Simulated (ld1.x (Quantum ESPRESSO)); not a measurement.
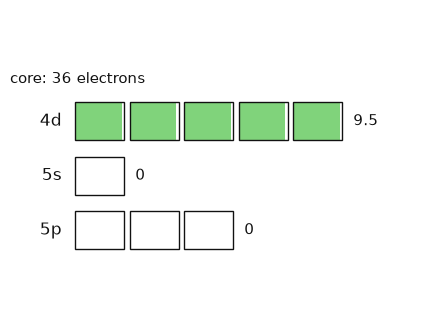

The valence shells of the reference configuration: a box for each of the 2l + 1 orbitals, shaded by the share of the shell that is filled, with the electron count at the right.

## Run report: Pd, pseudopotential generation (part 1 of 2)

System: palladium (Pd, Z = 46), core [Kr], reference valence 4d9.5 5s0 5p0 (an ion of charge +0.5), valence charge 10.
Method: PAW potential, PBE, scalar-relativistic, made with ld1.x (Quantum ESPRESSO) 7.5.

The input:
```
 &input
   title='Pd', zed=46., rel=1, dft='PBE', iswitch=3,
   config='[Kr] 4d9.5 5s0 5p0',
   nld=3, rlderiv=3.20, eminld=-3.0, emaxld=5.0, deld=0.02
 /
 &inputp
   pseudotype=3, lpaw=.true., tm=.true., lloc=-1, rcloc=1.55,
   nlcc=.true., new_core_ps=.true., rcore=1.05,
   which_augfun='PSQ', rmatch_augfun_nc=.true.,
   file_pseudopw='Pd.UPF', file_wfcaegen='ae.wfc', file_wfcncgen='nc.wfc', file_beta='beta', file_chi='chi', file_wfcusgen='us.wfc'
 /
6
5S  1  0   0.00   0.00  1.55  1.90  0.0
5S  1  0   0.00   1.00  1.55  1.90  0.0
5P  2  1   0.00   0.00  2.35  2.95  0.0
5P  2  1   0.00   0.40  2.35  2.95  0.0
4D  3  2   9.50   0.00  1.00  1.10  0.0
4D  3  2   0.00   0.05  1.00  1.10  0.0
 &test
   configts(1)='4d9.5 5s0 5p0'
 /
```

Input of the test run:
```
 &input
   title='Pd', zed=46., rel=1, dft='PBE', iswitch=2,
   config='[Kr] 4d9.5 5s0 5p0'
 /
 &test
   file_pseudo='Pd.UPF', nconf=8,
   configts(1)='4d9.5 5s0 5p0',
   configts(2)='4d10 5s0 5p0',
   configts(3)='4d9 5s0 5p0',
   configts(4)='4d8 5s0 5p0',
   configts(5)='4d8 5s1 5p0',
   configts(6)='4d9 5s1 5p0',
   configts(7)='4d6 5s0 5p0',
   configts(8)='4d9 5s0 5p1'
 /
```

Hardware: 1 CPU thread, shared host.

Command:
```bash
ld1.x < Pd.in > Pd.out
```

Log:
```
     Program LD1 v.7.5
     --------------------------- All-electron run ----------------------------

     Pd
     scalar relativistic calculation

     atomic number is 46.00
     dft =PBE   lsd =0 sic =0 latt =0  beta=0.20 tr2=1.0E-14
     Exchange-correlation= PBE
                           (   1   4   3   4   0   0   0)
     mesh =1235 r(mesh) =  99.12271 a.u. xmin = -7.00 dx = 0.01250
     1 Ry =  13.60569312 eV, c = 137.03599908

     n l     nl                  e(Ry)          e(Ha)          e(eV)
     1 0     1S 1( 2.00)     -1776.5835      -888.2918    -24171.6500
     2 0     2S 1( 2.00)      -259.7118      -129.8559     -3533.5593
     2 1     2P 1( 6.00)      -232.8802      -116.4401     -3168.4963
     3 0     3S 1( 2.00)       -47.1395       -23.5697      -641.3653
     3 1     3P 1( 6.00)       -38.3200       -19.1600      -521.3707
     4 0     4S 1( 2.00)        -6.6616        -3.3308       -90.6358
     4 1     4P 1( 6.00)        -4.1507        -2.0753       -56.4727
     3 2     3D 1(10.00)       -24.3140       -12.1570      -330.8091
     4 2     4D 1( 9.50)        -0.6621        -0.3310        -9.0081
     5 0     5S 1( 0.00)        -0.5115        -0.2557        -6.9592
     5 1     5P 1( 0.00)        -0.2181        -0.1090        -2.9669

     final scf error:  3.3E-15 reached in  27 iterations

     Etot =  -10091.550850 Ry,   -5045.775425 Ha, -137302.543995 eV

     Ekin =   10467.555853 Ry,    5233.777927 Ha,  142418.352690 eV
     Encl =  -24368.871067 Ry,  -12184.435534 Ha, -331555.381498 eV
     Eh   =    4097.290037 Ry,    2048.645019 Ha,   55746.470884 eV
     Exc  =    -287.525673 Ry,    -143.762836 Ha,   -3911.986071 eV

     normalization and overlap integrals

     s(1S/1S) =  1.000000  <r> =   0.0319  <r2> =    0.0014  r(max) =   0.0207
     s(2S/2S) =  1.000000  <r> =   0.1383  <r2> =    0.0226  r(max) =   0.1175
     s(2P/2P) =  1.000000  <r> =   0.1206  <r2> =    0.0178  r(max) =   0.0938
     s(3S/3S) =  1.000000  <r> =   0.3793  <r2> =    0.1646  r(max) =   0.3401
     s(3P/3P) =  1.000000  <r> =   0.3787  <r2> =    0.1666  r(max) =   0.3358
     s(4S/4S) =  1.000000  <r> =   0.9464  <r2> =    1.0158  r(max) =   0.8469
     s(4P/4P) =  1.000000  <r> =   1.0428  <r2> =    1.2487  r(max) =   0.9129
     s(3D/3D) =  1.000000  <r> =   0.3576  <r2> =    0.1526  r(max) =   0.2819
     s(4D/4D) =  1.000000  <r> =   1.5180  <r2> =    2.8790  r(max) =   1.1012
     s(5S/5S) =  1.000000  <r> =   3.1206  <r2> =   11.2161  r(max) =   2.5443
     s(5P/5P) =  1.000000  <r> =   4.4281  <r2> =   22.9197  r(max) =   3.5214

     ------------------------ End of All-electron run ------------------------

     --------------------- Generating PAW atomic setup --------------------

      Generating local potential from pseudized AE potential:
      Matching radius rcloc =   1.5500

      Local pseudo, rcloc= 1.563 Estimated cut-off energy=    10.27 Ry

      Computing core charge for nlcc:

       r > 1.06 : true rho core
      Core charge pseudized with two Bessel functions
      Integrated core pseudo-charge :  11.79
      Wfc-us  5S rcutus= 1.909  Estimated cut-off energy=    32.44 Ry
      Wfc-us  5S rcutus= 1.909  Estimated cut-off energy=    12.34 Ry
      Wfc-us  5P rcutus= 2.919  Estimated cut-off energy=     8.52 Ry
      Wfc-us  5P rcutus= 2.919  Estimated cut-off energy=     9.48 Ry
      Wfc-us  4D rcutus= 1.101  Estimated cut-off energy=    91.44 Ry
      Wfc-us  4D rcutus= 1.101  Estimated cut-off energy=    92.74 Ry

     Required augmentation: PSQ   radius:    2.950000

     Q pseudized with Bessel functions
     Expected ecutrho=     419.2244 due to l1=  2   l2=  2

     Estimated PAW energy = -330.607970 Ryd

     The PAW screened D coefficients
     3.74975    -0.08827     0.00000     0.00000     0.00000     0.00000
    -0.08827     0.47231     0.00000     0.00000     0.00000     0.00000
     0.00000     0.00000     0.20019     0.26703     0.00000     0.00000
     0.00000     0.00000     0.26703     0.35785     0.00000     0.00000
     0.00000     0.00000     0.00000     0.00000    -0.88266    -0.79457
     0.00000     0.00000     0.00000     0.00000    -0.79457    -0.71559

     The PAW descreened D coefficients (US)
    -2.42082     0.48676     0.00000     0.00000     0.00000     0.00000
     0.48676     1.50448     0.00000     0.00000     0.00000     0.00000
     0.00000     0.00000     0.26150     0.30911     0.00000     0.00000
     0.00000     0.00000     0.30911     0.36148     0.00000     0.00000
     0.00000     0.00000     0.00000     0.00000    -0.79513    -0.72151
     0.00000     0.00000     0.00000     0.00000    -0.72151    -0.65459

     ------------------- End of pseudopotential generation -------------------

     --------------------------- All-electron run ----------------------------

     Pd
     scalar relativistic calculation

     atomic number is 46.00
     dft = SLA  PW   PBX  PBC   lsd =0 sic =0 latt =0  beta=0.20 tr2=1.0E-14
     Exchange-correlation=  SLA  PW   PBX  PBC
                           (   1   4   3   4   0   0   0)
     mesh =1235 r(mesh) =  99.12271 a.u. xmin = -7.00 dx = 0.01250
     1 Ry =  13.60569312 eV, c = 137.03599908

     n l     nl                  e(Ry)          e(Ha)          e(eV)
     1 0     1S 1( 2.00)     -1776.5835      -888.2918    -24171.6500
     2 0     2S 1( 2.00)      -259.7118      -129.8559     -3533.5593
     2 1     2P 1( 6.00)      -232.8802      -116.4401     -3168.4963
     3 0     3S 1( 2.00)       -47.1395       -23.5697      -641.3653
     3 1     3P 1( 6.00)       -38.3200       -19.1600      -521.3707
     4 0     4S 1( 2.00)        -6.6616        -3.3308       -90.6358
     4 1     4P 1( 6.00)        -4.1507        -2.0753       -56.4727
     3 2     3D 1(10.00)       -24.3140       -12.1570      -330.8091
     4 2     4D 1( 9.50)        -0.6621        -0.3310        -9.0081
     5 0     5S 1( 0.00)        -0.5115        -0.2557        -6.9592
     5 1     5P 1( 0.00)        -0.2181        -0.1090        -2.9669

     final scf error:  3.3E-15 reached in  27 iterations

     Etot =  -10091.550850 Ry,   -5045.775425 Ha, -137302.543995 eV

     Ekin =   10467.555853 Ry,    5233.777927 Ha,  142418.352690 eV
     Encl =  -24368.871067 Ry,  -12184.435534 Ha, -331555.381498 eV
     Eh   =    4097.290037 Ry,    2048.645019 Ha,   55746.470884 eV
     Exc  =    -287.525673 Ry,    -143.762836 Ha,   -3911.986071 eV

     normalization and overlap integrals

     s(1S/1S) =  1.000000  <r> =   0.0319  <r2> =    0.0014  r(max) =   0.0207
     s(2S/2S) =  1.000000  <r> =   0.1383  <r2> =    0.0226  r(max) =   0.1175
     s(2P/2P) =  1.000000  <r> =   0.1206  <r2> =    0.0178  r(max) =   0.0938
     s(3S/3S) =  1.000000  <r> =   0.3793  <r2> =    0.1646  r(max) =   0.3401
     s(3P/3P) =  1.000000  <r> =   0.3787  <r2> =    0.1666  r(max) =   0.3358
     s(4S/4S) =  1.000000  <r> =   0.9464  <r2> =    1.0158  r(max) =   0.8469
     s(4P/4P) =  1.000000  <r> =   1.0428  <r2> =    1.2487  r(max) =   0.9129
     s(3D/3D) =  1.000000  <r> =   0.3576  <r2> =    0.1526  r(max) =   0.2819
     s(4D/4D) =  1.000000  <r> =   1.5180  <r2> =    2.8790  r(max) =   1.1012
     s(5S/5S) =  1.000000  <r> =   3.1206  <r2> =   11.2161  r(max) =   2.5443
     s(5P/5P) =  1.000000  <r> =   4.4281  <r2> =   22.9197  r(max) =   3.5214

     ------------------------ End of All-electron run ------------------------

     Computing logarithmic derivative in   3.20633

       Warning: n=1, l=0 expected 0 nodes, found 1
       Setting wfc to zero for this iteration
       (This warning will only be printed once per wavefunction)

       Zero norm: self consistency problem; state:  2 (l=  0, j=0.0)
     Computing logarithmic derivative in   3.20633
     Computing the partial wave expansion
     R is outside the sphere for l=    0 j= 0.00
     R is outside the sphere for l=    0 j= 0.00
     R is outside the sphere for l=    1 j= 0.00
     R is outside the sphere for l=    1 j= 0.00
     R is outside the sphere for l=    2 j= 0.00
     R is outside the sphere for l=    2 j= 0.00

     ---------------------- Testing the pseudopotential ----------------------

     Pd
     scalar relativistic calculation

     atomic number is 46.00   valence charge is 10.00
     dft = SLA  PW   PBX  PBC   lsd =0 sic =0 latt =0  beta=0.20 tr2=1.0E-14
     mesh =1235 r(mesh) =  99.12271 xmin = -7.00 dx = 0.01250

     n l     nl             e AE (Ry)        e PS (Ry)    De AE-PS (Ry)
     3 2     4D   1( 9.50)       -0.66208       -0.66209        0.00001
     1 0     5S   1( 0.00)       -0.51149       -0.51149        0.00000
     2 1     5P   1( 0.00)       -0.21806       -0.21806        0.00000

     eps = 1.7E-16  iter =  4

     Etot =  -10091.550850 Ry,   -5045.775425 Ha, -137302.543995 eV
     Etotps =  -330.608005 Ry,    -165.304003 Ha,   -4498.151061 eV

     Ekin =     127.842783 Ry,      63.921392 Ha,    1739.389676 eV
     Encl =    -225.595927 Ry,    -112.797964 Ha,   -3069.388954 eV
     Ehrt =      54.670800 Ry,      27.335400 Ha,     743.834121 eV
     Ecxc =    -287.525661 Ry,    -143.762830 Ha,   -3911.985904 eV
     (Ecc =     -21.133276 Ry,     -10.566638 Ha,    -287.532873 eV)

     ---------------------- End of pseudopotential test ----------------------
```

Output of the test run (extracts):
```
     ---------------------- Testing the pseudopotential ----------------------

     Pd
     scalar relativistic calculation

     atomic number is 46.00   valence charge is 10.00
     dft =SLA  PW   PBX  PBC   lsd =0 sic =0 latt =0  beta=0.20 tr2=1.0E-14
     mesh =1235 r(mesh) =  99.12271 xmin = -7.00 dx = 0.01250

     n l     nl             e AE (Ry)        e PS (Ry)    De AE-PS (Ry)
     3 2     4D   1( 9.50)       -0.66208       -0.66209        0.00001
     1 0     5S   1( 0.00)       -0.51149       -0.51149        0.00000
     2 1     5P   1( 0.00)       -0.21806       -0.21806        0.00000

     eps = 1.7E-16  iter =  4

     Etot =  -10091.550850 Ry,   -5045.775425 Ha, -137302.543995 eV
     Etotps =  -330.608005 Ry,    -165.304003 Ha,   -4498.151061 eV

     Ekin =     127.842783 Ry,      63.921392 Ha,    1739.389676 eV
     Encl =    -225.595927 Ry,    -112.797964 Ha,   -3069.388954 eV
     Ehrt =      54.670800 Ry,      27.335400 Ha,     743.834121 eV
     Ecxc =    -287.525661 Ry,    -143.762830 Ha,   -3911.985904 eV
     (Ecc =     -21.133276 Ry,     -10.566638 Ha,    -287.532873 eV)

     ---------------------- End of pseudopotential test ----------------------

     ---------------------- Testing the pseudopotential ----------------------

     Pd
     scalar relativistic calculation

     atomic number is 46.00   valence charge is 10.00
     dft =SLA  PW   PBX  PBC   lsd =0 sic =0 latt =0  beta=0.20 tr2=1.0E-14
     mesh =1235 r(mesh) =  99.12271 xmin = -7.00 dx = 0.01250

     n l     nl             e AE (Ry)        e PS (Ry)    De AE-PS (Ry)
     3 2     4D   1(10.00)       -0.29749       -0.29689       -0.00060
     1 0     5S   1( 0.00)       -0.24415       -0.24415        0.00000
     2 1     5P   1( 0.00)       -0.02302       -0.02324        0.00022

     eps = 1.8E-15  iter =  9

     Etot =  -10091.788518 Ry,   -5045.894259 Ha, -137305.777636 eV
     Etotps =  -330.845455 Ry,    -165.422727 Ha,   -4501.381728 eV
     dEtot_ae =      -0.237668 Ry
     dEtot_ps =      -0.237450 Ry,   Delta E=      -0.000219 Ry

     Ekin =     128.251402 Ry,      64.125701 Ha,    1744.949220 eV
     Encl =    -229.567868 Ry,    -114.783934 Ha,   -3123.429967 eV
     Ehrt =      58.311332 Ry,      29.155666 Ha,     793.366087 eV
     Ecxc =    -287.840320 Ry,    -143.920160 Ha,   -3916.267068 eV
     (Ecc =     -21.133276 Ry,     -10.566638 Ha,    -287.532873 eV)

     ---------------------- End of pseudopotential test ----------------------

     ---------------------- Testing the pseudopotential ----------------------

     Pd
     scalar relativistic calculation

     atomic number is 46.00   valence charge is 10.00
     dft =SLA  PW   PBX  PBC   lsd =0 sic =0 latt =0  beta=0.20 tr2=1.0E-14
     mesh =1235 r(mesh) =  99.12271 xmin = -7.00 dx = 0.01250

     n l     nl             e AE (Ry)        e PS (Ry)    De AE-PS (Ry)
     3 2     4D   1( 9.00)       -1.07411       -1.07651        0.00240
     1 0     5S   1( 0.00)       -0.81158       -0.81158        0.00000
     2 1     5P   1( 0.00)       -0.45944       -0.45929       -0.00016

     eps = 6.5E-17  iter =  7

     Etot =  -10091.118567 Ry,   -5045.559283 Ha, -137296.662487 eV
     Etotps =  -330.175198 Ry,    -165.087599 Ha,   -4492.262424 eV
     dEtot_ae =       0.432283 Ry
     dEtot_ps =       0.432807 Ry,   Delta E=      -0.000524 Ry

     Ekin =     126.996347 Ry,      63.498173 Ha,    1727.873324 eV
     Encl =    -220.785882 Ry,    -110.392941 Ha,   -3003.944955 eV
     Ehrt =      50.746675 Ry,      25.373337 Ha,     690.443683 eV
     Ecxc =    -287.132338 Ry,    -143.566169 Ha,   -3906.634475 eV
     (Ecc =     -21.133276 Ry,     -10.566638 Ha,    -287.532873 eV)

     ---------------------- End of pseudopotential test ----------------------
```

(Continued in part 2.) Outcome of the run: generated, but the overlap operator is not positive, so unusable; ld1.x warns of wrong node counts.

Timing: the run behind this took 2.4 s of wall time on one thread (processor not recorded).
